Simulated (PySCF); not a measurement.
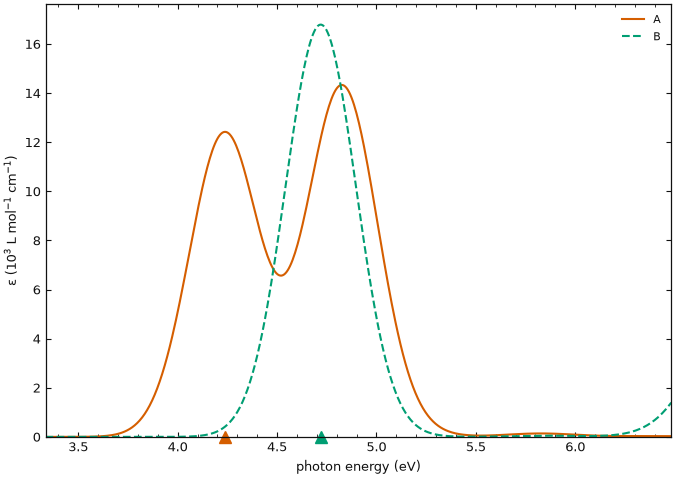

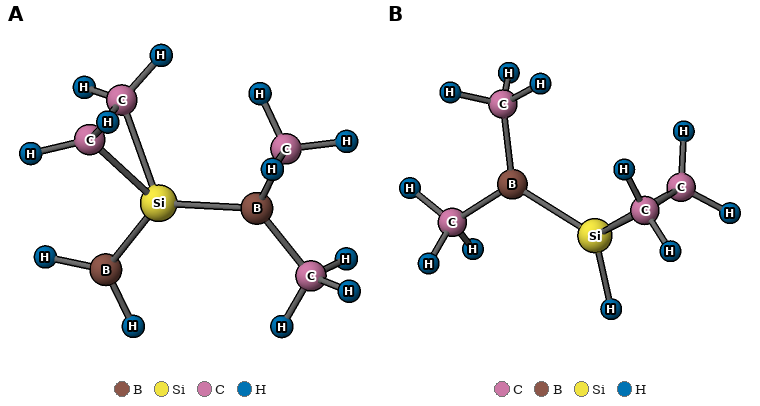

Related molecules: A is C₄H₁₂B₂Si, SMILES B[Si]1(B(C)C)CC1; B is C₄H₁₁BSi, SMILES CB(C)[SiH]1CC1. Vertical TDDFT absorption, ωB97X-D/def2-SVPD with PySCF, at a GFN2-xTB geometry (no frequency check); Gaussians of 1/e half-width 0.25 eV, triangles mark S1, and the range ends where the computed states of one molecule run out.

> How does the lowest singlet move?

A: 4.24 eV (f = 0.191, mainly HOMO → LUMO (92 %)); B: 4.72 eV (f = 0.258, mainly HOMO → LUMO (97 %)). From A to B it shifts 0.48 eV to the blue.

> And the brightest state of each within the range drawn?

A: S3 at 4.83 eV, f = 0.22; B: S1 at 4.72 eV, f = 0.26.

Limits of at least one run: core orbitals are frozen in the response; one conformer of a flexible molecule; the tight-binding geometry is rougher than a DFT one and adds to the error.

Run times: of two timed runs behind this (TDDFT wB97X-D/def2-SVPD; inputs of 17 to 19 atoms), the shorter took 70 s of wall time and the longer 99 s, on one thread of Arm Neoverse N1. The hosts were shared with other jobs.
